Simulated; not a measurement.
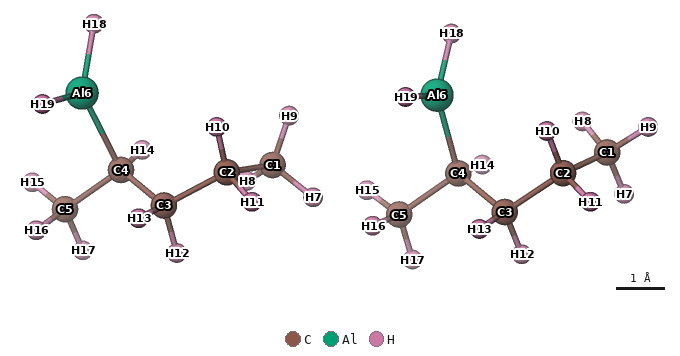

Two geometries of C$_{5}$H$_{13}$Al, drawn at one scale. One is the start of a relaxation, the other its converged end. A ball-and-stick model, seen at a tilt.

Method: RKS CAM-B3LYP/STO-3G. Set-up: no spin polarisation; force threshold 0.015 eV/Å; at most 40 steps.

Which one is relaxed?

The right one is the relaxed one. The run was meant to prepare an end point of a later path (torsion) calculation, from a guessed geometry; whether the relaxed structure still is that end point isn't judged here. H8 moves most after the best rigid fit: 1.31 Å. By element the largest moves are H 1.31 Å, Al 0.38 Å, C 0.33 Å. Some distances before and after: C4–Al6 2.059 → 1.924 Å, C3–C4 1.438 → 1.561 Å, Al6–H18 1.590 → 1.496 Å, Al6–H19 1.571 → 1.495 Å. Bond angles that change, for instance: C3–C4–H14 115.2° → 107.4°, H8–C1–H9 114.8° → 108.3°, C5–C4–Al6 106.0° → 112.5°. Among other motions, groups turn about C1–C2 by about 55°. Over 17 accepted moves (20 points after the start) the energy falls by 1.068 eV. The largest force component goes from 7.1 to 0.011 eV/Å. The line search rejected the trial steps at points 7, 10, 18 of the run, counted from 0. The forces were under the threshold at step 15 (counted from 0), but the run went on from there.

Limits of the set-up: STO-3G is a minimal basis, so the numbers are rough.

Time and hardware: the CAM-B3LYP/STO-3G relaxation behind this (19 atoms in its input) needed 2 min (wall time) on one thread of Arm Neoverse V1, with a peak memory of 0.14 GiB. Command: `dft run input.yaml --threads 1 --pin off --max-ram 2048MiB --backend cpu --events-out ev --progress --plain --runs-dir out`. The host was shared, and the program was a development build.
